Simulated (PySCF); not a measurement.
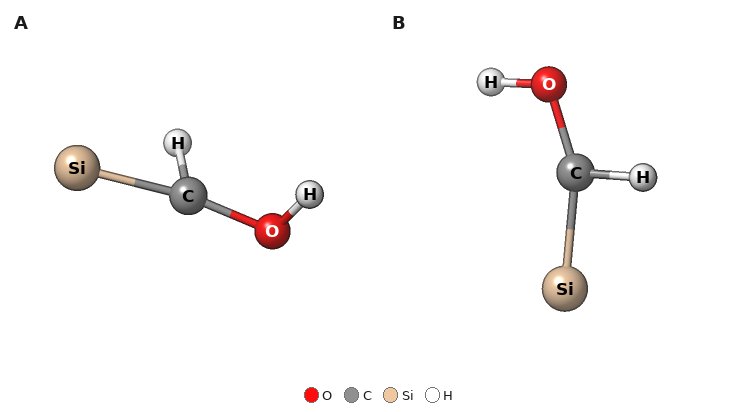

2 stationary structures of one formula. Geometries: PBE0-D4/def2-TZVP. Electronic energies: ωB97M-V/def2-TZVPP (PySCF 2.14.0), without zero-point energy. No frequency run is at hand to confirm each as a minimum.

Which is lowest in energy, and by how much?

Answer. B is lowest (Cs); A lies 5.8 kJ/mol above it.

Give E(B) − E(A) in kJ/mol at these levels too: ωB97M-V/def2-TZVPP; r2SCAN-D4/def2-TZVPP; B3LYP-D4/def2-TZVPP; RHF-CCSD(T) (frozen core)/def2-TZVPP; PBE0-D4/def2-TZVP; PBE0-D4/def2-TZVPP; PBE-D4/def2-TZVPP.

```
                               level  E(B) − E(A) (kJ/mol)
                  ωB97M-V/def2-TZVPP                  −5.8
                r2SCAN-D4/def2-TZVPP                  −3.0
                 B3LYP-D4/def2-TZVPP                 −11.6
RHF-CCSD(T) (frozen core)/def2-TZVPP                  −9.3
                   PBE0-D4/def2-TZVP                  −5.6
                  PBE0-D4/def2-TZVPP                  −5.5
                   PBE-D4/def2-TZVPP                  −3.6
```

Timing: 14 timed runs behind this (inputs of 5 atoms) needed 7.5 s to 2 min of wall time each (median 18 s), on 2 threads of Arm Neoverse V1. For example: PBE0-D4/def2-TZVPP (2 runs), 7.5 to 7.6 s each; wB97M-V/def2-TZVPP (2 runs), 2 min each. This isn't a like-for-like benchmark. The hosts were shared with other jobs.
